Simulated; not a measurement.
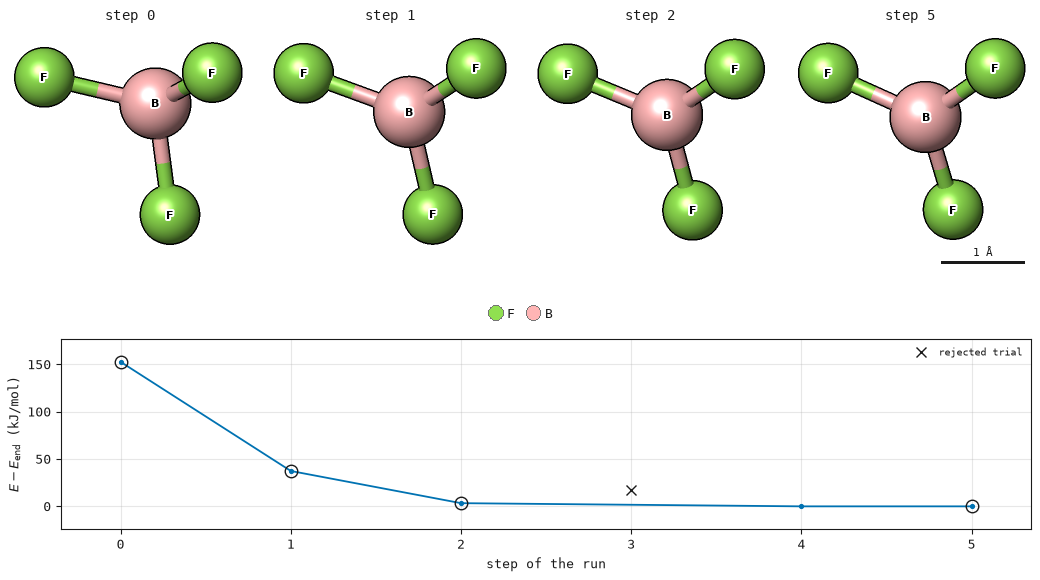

Frames of a relaxation of BF3, marked on the history of the run. Style: ball-and-stick. Shown at a tilt.

These are results of RKS PBE0-D4/def2-TZVP, not measurements. (force threshold 0.005 eV/Å; at most 200 steps)

Q: What happens along the run?

A: The largest move after the best rigid fit is that of the B atom, 0.32 Å. By element the largest moves are B 0.32 Å, F 0.11 Å. Some distances before and after: B–F 1.385 → 1.311 Å. Among the angles between lasting bonds that change: F–B–F 111.2° → 120.0°. The energy falls by 152.7 kJ/mol in 4 accepted moves (5 points after the start). The largest force component goes from 7.9 to 0.00011 eV/Å. The line search rejected the trial step at point 3 of the run, counted from 0. From step 0 to 1: the B atom moves most (0.20 Å), energy −115.3 kJ/mol. From step 1 to 2: the B atom moves most (0.07 Å), energy −34.0 kJ/mol. From step 2 to 5: the B atom moves most (0.05 Å), energy −3.36 kJ/mol.

| step | E − E(0), kJ/mol | largest force component, eV/Å | note |
| --- | --- | --- | --- |
| 0 | 0.00 | 7.8564 |  |
| 1 | -115.32 | 2.9375 |  |
| 2 | -149.34 | 1.0531 |  |
| 3 | -135.54 | 2.2096 | rejected |
| 4 | -152.70 | 0.0084 |  |
| 5 | -152.71 | 0.0001 |  |

Run time: the PBE0-D4/def2-TZVP relaxation behind this (4 atoms in its input) took 2.5 s on 4 threads of Intel Xeon 6975P-C. The command was `dft run in.yaml --threads 4 --pin off --events-out ev --progress --plain --max-ram 9574MiB`. The host was shared with other jobs. The program was a development build.
